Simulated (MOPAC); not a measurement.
# AM1 run of C2HClF2 (SMILES FC(F)=CCl)

Aim: the vertical ionisation energy of C2HClF2 at AM1, from 2 runs. 

The calculation is run with MOPAC 23.2.5.

10 further runs of the same task are left out: 10 set aside as unsound or not needed.

## 1. The system as given

The species is C2HClF2 (6 atoms), meant as a singlet with charge 0. SMILES: `FC(F)=CCl`. The shape was relaxed beforehand at AM1.

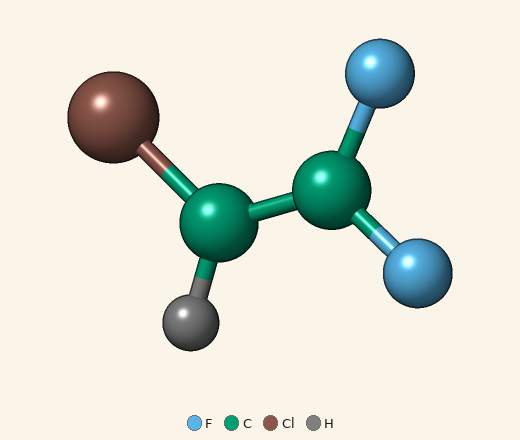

Viewed from a chosen angle; fluorine blue, carbon teal, chlorine brown, hydrogen grey.

## 2. The harmonic vibrations at AM1

calc.mop

```
AM1 FORCE THERMO(298,398,100) AUX(PRECISION=6) THREADS=1
frequencies of C2HClF2
FC(F)=CCl
F      0.918958 1    -0.839216 1     1.343743 1
C      0.265364 1    -0.559353 1     0.202057 1
F      0.215976 1    -1.695818 1    -0.509163 1
C     -0.231324 1     0.655762 1    -0.123712 1
Cl    -1.043015 1     0.979569 1    -1.554431 1
H     -0.121473 1     1.510640 1     0.555215 1
```

Command:

```
$ mopac calc.mop
```

calc.out:

```text
MOPAC v23.2.5
AM1 CALCULATION RESULTS
[...]
           Empirical Formula: C2 H F2 Cl  =     6 atoms
      MOLECULAR POINT GROUP   :   Cs
[...]
 DIPOLE           X         Y         Z       TOTAL
 POINT-CHG.     0.233    -1.285     0.000     1.306
 HYBRID        -0.149     0.175    -0.000     0.230
 SUM            0.084    -1.110    -0.000     1.113
          GRADIENT NORM =   0.10824
[...]
          ZERO POINT ENERGY      18.277 KCAL/MOL
[...]
 FREQUENCY           215.31         C 2 -- C 4         +23.6% (202.4%)      0.0%
[...]
 FREQUENCY           220.19         C 4 -- Cl5         +40.8% (147.3%)      0.0%
[...]
 FREQUENCY          1282.22         C 4 -- H 6         +34.8% ( 85.8%)      0.0%
[...]
 FREQUENCY          1560.97         F 1 -- C 2         +35.9% ( 86.3%)     83.9%
[...]
 FREQUENCY          1884.12         C 2 -- C 4         +41.1% ( 95.7%)    100.0%
[...]
 FREQUENCY          3174.08         C 4 -- H 6         +97.9% (100.0%)     99.9%
[...]
   TEMP. (K)   PARTITION FUNCTION   H.O.F.    ENTHALPY  HEAT CAPACITY ENTROPY
                                   KCAL/MOL   CAL/MOLE    CAL/K/MOL  CAL/K/MOL
 298.00  VIB.     0.3198D+01                  1168.6230     8.8047     6.2320
         ROT.     0.1339D+06                   888.2803     2.9808    26.4390
         INT.     0.4282D+06                  2056.9033    11.7855    32.6709
         TRA.     0.9448D+27                  1480.4672     4.9680    39.6701
         TOT.                      -91.185    3537.3705    16.7535    72.3410
 298.00  VIB.     0.3198D+01                  1168.6230     8.8047     6.2320
         ROT.     0.1339D+06                   888.2803     2.9808    26.4390
[...]
           FORCE CONSTANT IN CARTESIAN COORDINATES (Millidynes/A)
    ATOM   CHEMICAL       X               Y               Z
   NUMBER   SYMBOL  FORCE CONSTANT  FORCE CONSTANT  FORCE CONSTANT
      1       F       10.229139        1.113897        0.272130
      2       C       13.803393       15.676665        1.814364
      3       F        1.857683        9.530261        0.273868
      4       C        9.759553       12.509127        1.466903
      5      Cl        5.366295        0.505533        0.167839
      6       H        1.553786        4.840753        0.320425
[...]
 * JOB ENDED NORMALLY *
[...]
```

Run time: 0.1 s. Hardware: 1 thread of Arm Neoverse N1, shared host.

## 3. The doublet cation: the energy at AM1

c2hclf2.mop

```
DOUBLET CHARGE=1 DISP 1SCF UHF AM1 THREADS=1 AUX(PRECISION=6)


F      0.918958 +1    -0.839216 +1     1.343743 +1
C      0.265364 +1    -0.559353 +1     0.202057 +1
F      0.215976 +1    -1.695818 +1    -0.509163 +1
C     -0.231324 +1     0.655762 +1    -0.123712 +1
Cl    -1.043015 +1     0.979569 +1    -1.554431 +1
H     -0.121473 +1     1.510640 +1     0.555215 +1
```

Command:

```
$ mopac c2hclf2.mop
```

c2hclf2.out:

```text
MOPAC v23.2.5
AM1 CALCULATION RESULTS

 *  AM1        - The AM1 Hamiltonian to be used
 *  DOUBLET    - SPIN STATE DEFINED AS A DOUBLET
 *  UHF        - UNRESTRICTED HARTREE-FOCK CALCULATION
 *
 *
 *
 *                 CHARGE ON SYSTEM = +1
 *
 *
 *
 *  1SCF       - DO 1 SCF AND THEN STOP
 *  THREADS=1  - MULTI-THREADING NOT USED
 *  AUX        - OUTPUT AUXILIARY INFORMATION
 *  DISP       - PRINT DISPERSION AND HYDROGEN BOND ENERGIES
DOUBLET CHARGE=1 DISP 1SCF UHF AM1 THREADS=1 AUX(PRECISION=6)

   ATOM   CHEMICAL          X               Y               Z
  NUMBER   SYMBOL      (ANGSTROMS)     (ANGSTROMS)     (ANGSTROMS)

     1       F          0.91895800  *  -0.83921600  *   1.34374300  *
     2       C          0.26536400  *  -0.55935300  *   0.20205700  *
     3       F          0.21597600  *  -1.69581800  *  -0.50916300  *
     4       C         -0.23132400  *   0.65576200  *  -0.12371200  *
     5      Cl         -1.04301500  *   0.97956900  *  -1.55443100  *
     6       H         -0.12147300  *   1.51064000  *   0.55521500  *

          CARTESIAN COORDINATES

    NO.       ATOM           X           Y           Z

     1         F          0.9190     -0.8392      1.3437
     2         C          0.2654     -0.5594      0.2021
     3         F          0.2160     -1.6958     -0.5092
     4         C         -0.2313      0.6558     -0.1237
     5        Cl         -1.0430      0.9796     -1.5544
     6         H         -0.1215      1.5106      0.5552

           Empirical Formula: C2 H F2 Cl  =     6 atoms

      MOLECULAR POINT GROUP   :   Cs

 DOUBLET STATE CALCULATION

          UHF CALCULATION, NO. OF ALPHA ELECTRONS =   15
                           NO. OF BETA  ELECTRONS =   14

 -------------------------------------------------------------------------------
 DOUBLET CHARGE=1 DISP 1SCF UHF AM1 THREADS=1 AUX(PRECISION=6)

     1SCF WAS SPECIFIED, SO BFGS WAS NOT USED
     SCF FIELD WAS ACHIEVED

                              AM1 CALCULATION

          FINAL HEAT OF FORMATION =        135.22155 KCAL/MOL =     565.76698 KJ/MOL

          TOTAL ENERGY            =     -36987.26493 KCAL/MOL = ELECTRONIC ENERGY + CORE-CORE REPULSION
          ENERGY OF ATOMS         =      37122.48648 KCAL/MOL
                              SUM =        135.22155 KCAL/MOL
          DISPERSION ENERGY       =          0.00000 KCAL/MOL
                              SUM =        135.22155 KCAL/MOL = FINAL HEAT OF FORMATION

          TOTAL ENERGY            =      -1603.91961 EV
          ELECTRONIC ENERGY       =      -3757.92577 EV
          CORE-CORE REPULSION     =       2154.00616 EV
          COSMO AREA              =        107.39 SQUARE ANGSTROMS
          COSMO VOLUME            =         91.56 CUBIC ANGSTROMS

          IONIZATION POTENTIAL    =         17.250178 EV
          ALPHA SOMO LUMO (EV)    =        -17.250 -7.653
          BETA  SOMO LUMO (EV)    =        -18.471 -9.588
          NO. OF ALPHA ELECTRONS  =         15
          NO. OF BETA  ELECTRONS  =         14
          MOLECULAR WEIGHT        =         98.4797         POINT GROUP:  Cs

          MOLECULAR DIMENSIONS (Angstroms)

            Atom       Atom       Distance
           Cl     5    F     1     3.94420
            H     6    F     3     3.28345
            C     4    C     2     0.00014

          SCF CALCULATIONS        =          1

          WALL-CLOCK TIME         =      0.016 SECONDS
          COMPUTATION TIME        =      0.013 SECONDS

   ATOM   CHEMICAL          X               Y               Z
  NUMBER   SYMBOL      (ANGSTROMS)     (ANGSTROMS)     (ANGSTROMS)

     1       F          0.91895800  *  -0.83921600  *   1.34374300  *
     2       C          0.26536400  *  -0.55935300  *   0.20205700  *
     3       F          0.21597600  *  -1.69581800  *  -0.50916300  *
     4       C         -0.23132400  *   0.65576200  *  -0.12371200  *
     5      Cl         -1.04301500  *   0.97956900  *  -1.55443100  *
     6       H         -0.12147300  *   1.51064000  *   0.55521500  *

                             CARTESIAN COORDINATES

   1    F        0.918958000    -0.839216000     1.343743000
   2    C        0.265364000    -0.559353000     0.202057000
   3    F        0.215976000    -1.695818000    -0.509163000
   4    C       -0.231324000     0.655762000    -0.123712000
   5   Cl       -1.043015000     0.979569000    -1.554431000
   6    H       -0.121473000     1.510640000     0.555215000

           Empirical Formula: C2 H F2 Cl  =     6 atoms

      MOLECULAR POINT GROUP   :   Cs

          ALPHA EIGENVALUES
 -58.84077 -56.50054 -45.82327 -39.98803 -30.42885 -26.24590 -25.67347 -25.24279
 -22.31790 -22.25555 -21.71553 -21.66223 -20.66119 -18.61109 -17.25018  -7.65277
  -6.31887  -5.22573  -3.61646  -3.05715  -2.52948

           BETA EIGENVALUES
 -58.50516 -56.17726 -45.34872 -39.17439 -30.10559 -26.14704 -25.49889 -24.47120
 -22.19156 -21.60944 -21.59380 -21.35897 -19.32112 -18.47118  -9.58775  -6.17259
  -5.91325  -4.94682  -3.43742  -2.88441  -2.34767

              NET ATOMIC CHARGES AND DIPOLE CONTRIBUTIONS

  ATOM NO.   TYPE          CHARGE      No. of ELECS.   s-Pop       p-Pop
    1          F           0.036764        6.9632     1.92056     5.04268
    2          C           0.432653        3.5673     1.19835     2.36900
    3          F           0.035090        6.9649     1.91940     5.04551
    4          C          -0.094839        4.0948     1.27476     2.82008
    5         Cl           0.334467        6.6655     1.98443     4.68110
    6          H           0.255865        0.7441     0.74414
 DIPOLE           X         Y         Z       TOTAL
 POINT-CHG.    -0.231     2.060     0.654     2.173
 HYBRID         0.117    -0.275     0.082     0.310
 SUM           -0.115     1.785     0.736     1.934

          ATOMIC ORBITAL ELECTRON POPULATIONS

     Atom    s        px        py        pz
    1  F   1.92056   1.69052   1.91812   1.43404
    2  C   1.19835   0.77337   0.83503   0.76059
    3  F   1.91940   1.85664   1.44094   1.74793
    4  C   1.27476   0.87223   0.95538   0.99247
    5 Cl   1.98443   1.55755   1.92184   1.20170
    6  H   0.74414

                    (SZ)    =    0.500000
                    (S**2)  =    0.753929

          ATOMIC ORBITAL SPIN POPULATIONS

    Atom   Total    s     px     py     pz
         Atomic
    1  F  0.0771  0.002  0.061  0.004  0.011
    2  C  0.2206  0.007  0.160  0.010  0.044
    3  F  0.0778  0.002  0.063 -0.001  0.014
    4  C  0.4503  0.022  0.306  0.032  0.090
    5 Cl  0.1988  0.001  0.157  0.011  0.030
    6  H -0.0246 -0.025

 *                    *
 * JOB ENDED NORMALLY *
 *                    *

 TOTAL JOB TIME:             0.02 SECONDS

 == MOPAC DONE ==
```

Wall time 0.04 s (1 thread of Arm Neoverse N1, shared host).

## 4. Summary of results

Level: AM1.

| quantity | value |
| --- | --- |
| run 2, AM1: heat of formation | -91.2 kcal/mol |
| run 2, AM1: lowest harmonic wavenumber | 215 cm⁻¹ |
| run 2, AM1: highest harmonic wavenumber | 3174 cm⁻¹ |
| run 2, AM1: zero-point energy | 76.5 kJ/mol |
| doublet cation: total energy | -58.94296 Eh |
| doublet cation: HOMO energy (over α and β) | -17.25 eV |
| doublet cation: LUMO energy (over α and β) | -9.59 eV |
| doublet cation: heat of formation | 135.2 kcal/mol |
| doublet cation: ⟨S²⟩ | 0.754 |
| vertical ionisation energy (to the doublet cation) | 9.818 eV |

Removing an electron at fixed nuclei costs 9.82 eV (947 kJ/mol). All 12 modes (run 2, AM1) are real, so the shape is a minimum at this level.
